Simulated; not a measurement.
# Is the response still linear at 0.25 V/Å? 1T-HfTe2 monolayer

The dipole of a slab grows in proportion to a weak field along its normal. Does the weak-field slope carry to a strong field?

Set-up. Plane waves with PAW datasets (the program's set soft_2), PBE-D3(BJ); atoms held at their relaxed places, 18 Å of vacuum, dipole correction, cell area 13.20 Å², 12×12 k-points, smearing 0.02585 eV. Without field the slab has no gap over 0.05 eV.

| run | field (V/Å) | dipole (e·Å) |
| --- | --- | --- |
| run 1 | −0.03 | −0.01340 |
| run 2 | 0.00 | 0.00000 |
| run 3 | 0.03 | 0.01340 |
| run 4 | 0.25 | ? |

**Question.** What value belongs in the row marked “?”, and how far can the other rows tell?

A least-squares line through the 3 rows shown has slope 0.446667 and intercept 0.000000; no row lies more than 0.00001 e·Å off it. A perfect conductor with that slope would be 180.95 × 0.44667 / 13.20 = 6.12 Å thick. At 0.25 it gives 0.446667 × 0.25 + 0.000000 = 0.11167 e·Å, beyond the rows fitted. Rounding and scatter of the rows alone allow about ±0.00004 e·Å there.

The run itself gives 0.11168 e·Å: a miss of +0.00001 e·Å. That is under 1 % of the induced dipole, so the response is still linear.

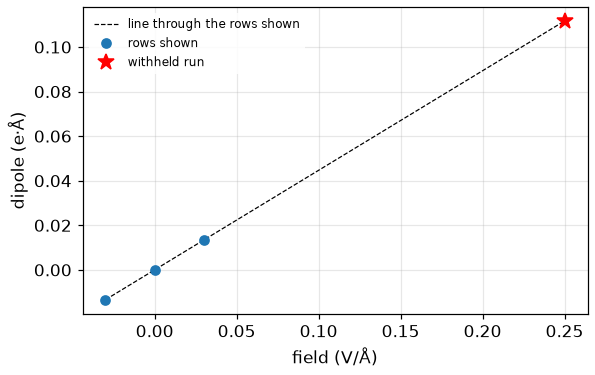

The fit and the withheld run.

Caveats: Ions are held, so this is the electronic response. Of the series that stay linear within 1 %, this collection keeps about one in seven, and it keeps all that bend. With a small gap or none the response hangs on mesh and smearing, which were not varied here. Spin-orbit coupling is left out, which changes the bands of elements this heavy.

Wall times in the study that this comes from, which may hold more runs than are used here (HfTe2, 3 atoms, k-mesh 12×12×1, cutoff 420 eV), all on 4 threads of Intel Xeon Platinum 8559C (Emerald Rapids), shared host:

| run | level | runs | wall time |
| --- | --- | --- | --- |
| cell relaxation | PBE-D3(BJ) | 1 | 20 s |
| SCF, bands and DOS | PBE-D3(BJ) | 2 | 10 to 11 s each |
| SCF and bands | PBE-D3(BJ) | 4 | 5.7 to 5.8 s each |
| relaxation of atoms | PBE-D3(BJ) | 2 | 7 to 7.1 s each |
| SCF and bands | PBE, spin-orbit | 2 | 28 to 36 s each |
